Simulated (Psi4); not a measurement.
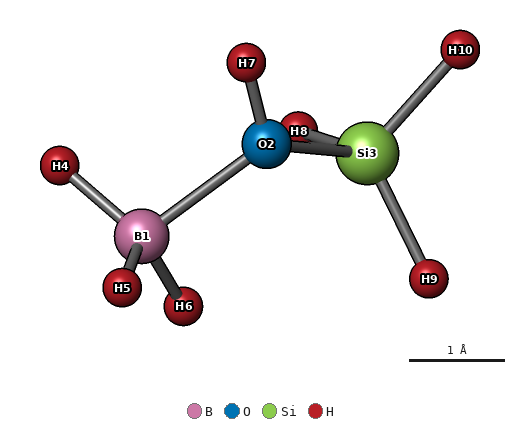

*The structure (ball-and-stick view, seen at a tilt; atoms are numbered from 1 in the order of the input).*

Bond lengths as drawn: B–H 1.20 to 1.22 Å, B–O 1.65 Å, H–O 0.96 Å, H–Si 1.47 to 1.49 Å and O–Si 1.70 Å.

## Single-point calculation, with input and output: BSiH$_{7}$O

System: BSiH$_{7}$O, SMILES [BH3-][OH+][SiH3].
Method: r2SCAN/def2-TZVPP, RKS, dispersion D4 (Psi4 1.11).

The run did not end well. The geometry was optimised with PBE0/def2-TZVP.

## The input (job.in)
```
memory 3300 mb

molecule {
  0 1
  B
  O 1 1.654546
  Si 2 1.699329 1 110.15762
  H 1 1.20749 2 104.82056 3 -98.6717
  H 1 1.202596 4 116.3115 2 116.10485
  H 1 1.217974 5 114.30014 4 -135.30441
  H 2 0.960283 1 113.89216 5 -84.17792
  H 3 1.476183 2 110.60922 7 -83.57903
  H 3 1.472472 8 113.458 2 120.07609
  H 3 1.486172 9 111.21335 8 -124.93917
  symmetry c1
}

set {
  basis def2-TZVPP
  scf_type df
  dft_radial_points 99
  dft_spherical_points 590
}

result, w = energy('r2scan-d4', return_wfn=True)
```

Launched with:
```bash
psi4 -i job.in -o job.out -n 2
```

## Log
```
Psi4 1.11 release

   => Loading Basis Set <=

    Name: DEF2-TZVPP
    Role: ORBITAL
    Keyword: BASIS

   => R2SCAN-D4(BJ,EEQ)ATM: Empirical Dispersion <=

        a1 =       0.515592
        a2 =       5.773429
       alp =      16.000000
        s6 =       1.000000
        s8 =       0.601875
        s9 =       1.000000
        ga =       3.000000
        gc =       2.000000
        wf =       6.000000

         ---------------------------------------------------------
                                   SCF
                              RKS Reference
                        2 Threads,   3147 MiB Core
         ---------------------------------------------------------

  ==> Geometry <==

    Molecular point group: c1
    Full point group: C1

    Geometry (in Angstrom), charge = 0, multiplicity = 1:

       Center              X                  Y                   Z               Mass
    ------------   -----------------  -----------------  -----------------  -----------------
         B           -0.009242057698     0.807332866827    -1.574867847361    11.009305360000
         O           -0.009242057698     0.807332866827     0.079678152639    15.994914619570
         SI          -0.009242057698    -0.787909127096     0.665273602644    27.976926534650
         H            1.144732526720     0.983332509185    -1.883734945814     1.007825032230
         H           -0.784568106228     1.668314500515    -1.897074743842     1.007825032230
         H           -0.401313315362    -0.325821646532    -1.788647272102     1.007825032230
         H            0.580235550226     1.458019197353     0.468608595151     1.007825032230
         H            1.070806328658    -1.572651677551     0.035360225961     1.007825032230
         H           -1.353391470607    -1.334769301382     0.415513525094     1.007825032230
         H            0.247692083814    -0.636420183721     2.121207378798     1.007825032230

  Running in c1 symmetry.

  Rotational constants: A =      0.75907  B =      0.18814  C =      0.16708 [cm^-1]
  Rotational constants: A =  22756.19710  B =   5640.32441  C =   5008.85612 [MHz]
  Nuclear repulsion =  115.503003271313119

  Charge       = 0
  Multiplicity = 1
  Electrons    = 34
  Nalpha       = 17
  Nbeta        = 17

  ==> Algorithm <==

  SCF Algorithm Type is DF.
  DIIS enabled.
  MOM disabled.
  Fractional occupation disabled.
  Guess Type is SAD.
  Energy threshold   = 1.00e-06
  Density threshold  = 1.00e-06
  Integral threshold = 1.00e-12

  ==> Primary Basis <==

  Basis Set: DEF2-TZVPP
    Blend: DEF2-TZVPP
    Number of shells: 78
    Number of basis functions: 202
    Number of Cartesian functions: 225
    Spherical Harmonics?: true
    Max angular momentum: 3

  ==> DFT Potential <==

   => LibXC <=

    Version 7.1.2

   => Composite Functional: R2SCAN-D4BJEEQATM <=

    r2SCAN Meta-GGA XC Functional  (0.1021/acs.jpclett.0c02405)

    Deriv               =              1
    GGA                 =           TRUE
    Meta                =           TRUE

    Exchange Hybrid     =          FALSE
    MP2 Hybrid          =          FALSE

   => Exchange Functionals <=

    1.0000   XC_MGGA_X_R2SCAN

   => Correlation Functionals <=

    1.0000   XC_MGGA_C_R2SCAN

   => LibXC Density Thresholds  <==

    XC_MGGA_C_R2SCAN:  1.00E-15
    XC_MGGA_X_R2SCAN:  1.00E-11

   => Molecular Quadrature <=

    Radial Scheme          =       TREUTLER
    Pruning Scheme         =           NONE
    Nuclear Scheme         =       TREUTLER

    Blocking Scheme        =         OCTREE
    BS radius alpha        =              1
    Pruning alpha          =              1
    Radial Points          =             99
    Spherical Points       =            590
    Total Points           =         554068
    Total Blocks           =           3901
    Max Points             =            256
    Max Functions          =            201
    Weights Tolerance      =       1.00E-15

   => Loading Basis Set <=

    Name: (DEF2-TZVPP AUX)
    Role: JKFIT
    Keyword: DF_BASIS_SCF

  ==> Integral Setup <==

  DFHelper Memory: AOs need 0.130 GiB; user supplied 0.130 GiB.
  SCF_SUBTYPE=INCORE selected. In-core MEM_DF algorithm will be used.
  Using in-core AOs.

  ==> MemDFJK: Density-Fitted J/K Matrices <==

    J tasked:                   Yes
    K tasked:                    No
    wK tasked:                   No
    Memory [MiB]:               133
    Algorithm:                 Core
    Schwarz Cutoff:           1E-12
    Mask sparsity (%):       2.8821
    Fitting Condition:        1E-10

   => Auxiliary Basis Set <=

  Basis Set: (DEF2-TZVPP AUX)
    Blend: DEF2-UNIVERSAL-JKFIT
    Number of shells: 130
    Number of basis functions: 406
    Number of Cartesian functions: 477
    Spherical Harmonics?: true
    Max angular momentum: 4

  Cached 33.4% of DFT collocation blocks in 2.032 [GiB].

  Minimum eigenvalue in the overlap matrix is 8.5636234590E-04.
  Reciprocal condition number of the overlap matrix is 1.1061807294E-04.
    Using symmetric orthogonalization.

  ==> Pre-Iterations <==

  SCF Guess: Superposition of Atomic Densities via on-the-fly atomic UHF (no occupation information).

   -------------------------
    Irrep   Nso     Nmo
   -------------------------
     A        202     202
   -------------------------
    Total     202     202
   -------------------------

  ==> Iterations <==

                           Total Energy        Delta E     RMS |[F,P]|

   @DF-RKS iter SAD:  -393.13986317918653   -3.93140e+02   0.00000e+00
   @DF-RKS iter   1:  -393.48550110074609   -3.45638e-01   3.73612e-03 ADIIS/DIIS
   @DF-RKS iter   2:  -393.18773056269492    2.97771e-01   5.62622e-03 ADIIS/DIIS
   @DF-RKS iter   3:  -393.72586614631956   -5.38136e-01   1.08437e-03 ADIIS/DIIS
```

## What the run reported

```json
{"quantity": "outcome", "value": "stopped at the time limit"}
{"quantity": "hardware", "value": "2 threads of Intel Xeon @ 2.50GHz (Skylake/Cascade Lake), 189 GiB of memory available, shared host"}
{"quantity": "wall time", "value": "2 min (CPU time 3.9 min)"}
{"quantity": "peak memory", "value": "2.5 GiB"}
```

## What went wrong

The run was cut off by its time limit, so the output is incomplete.
